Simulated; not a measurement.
**Single-point calculation of CH₂F₂Si**

- system: CH₂F₂Si
- method: B3LYP/def2-SVP, RKS

The geometry was optimised with r2SCAN/def2-SVP.

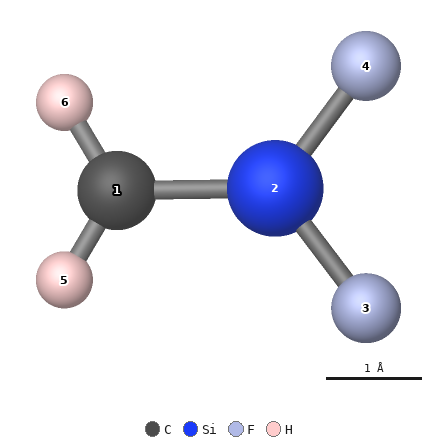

Figure 1. The structure as given in the input (ball-and-stick view, seen on its broad side; atoms are numbered from 1 in the order of the input). Bond lengths as drawn: C–H 1.09 Å, C–Si 1.68 Å and F–Si 1.60 Å.

### Results in brief

```csv
quantity,value
outcome,converged
total energy,−528.275059 hartree
basis functions,70
SCF solution under orbital rotations,stable
hardware,"1 thread of Arm Neoverse V2, 24 GiB of memory available, shared host"
wall time,1.5 s
peak memory,0.11 GiB
```

### Input file
```yaml
crystal:
  periodic: [false, false, false]
  atoms:
    - {symbol: C, position_ang: [0.328465, 0.043314, 0.196026]}
    - {symbol: Si, position_ang: [-0.474230, -0.367088, -1.221822]}
    - {symbol: F, position_ang: [-0.295918, -1.711641, -2.078445]}
    - {symbol: F, position_ang: [-1.575389, 0.507295, -1.994112]}
    - {symbol: H, position_ang: [1.064876, -0.631860, 0.636359]}
    - {symbol: H, position_ang: [0.125496, 0.992179, 0.696595]}
basis:
  gaussian:
    orbitals: def2-SVP
hamiltonian:
  xc: {name: B3LYP}
```

Command:
```bash
dft run job.yaml --threads 1 --pin off --max-ram 3480MiB --events-out events.jsonl --progress --plain --runs-dir runs
```

### What the program printed
```
Functional definition: B3LYP
  name "B3LYP"
  parameter a0 = 0.2
  parameter ax = 0.72
  parameter ac = 0.81
  exchange = (1 - a0 - ax)*slater_x + ax*b88_x + a0*exact_x
  correlation = (1 - ac)*vwn_rpa_c + ac*lyp_c
672 factors; integrals over basis functions are off by at most 9.8e-4 eV
mean field evaluation 1: about -14365.2588 eV, gradient 6.5e1 eV
mean field evaluation 2: about -14348.7387 eV, gradient 9.2e1 eV
mean field evaluation 4: about -14374.9174 eV, gradient 9.0e0 eV
mean field evaluation 8: about -14375.0962 eV, gradient 3.4e-1 eV
mean field evaluation 16: about -14375.0965 eV, gradient 6.9e-6 eV
mean field -14375.09648429 eV, -528.2750520072 hartree, gradient 6.8e-6 eV, S^2 0.000000; 0 other end points of the search recorded, 0 dependent functions left out
reference -14375.09667509 eV, -528.2750590189 hartree; 20, 20 occupied and 50, 50 virtual orbitals, 672 factors
Total energy: -14375.09667509 eV, -528.2750590189 hartree
```
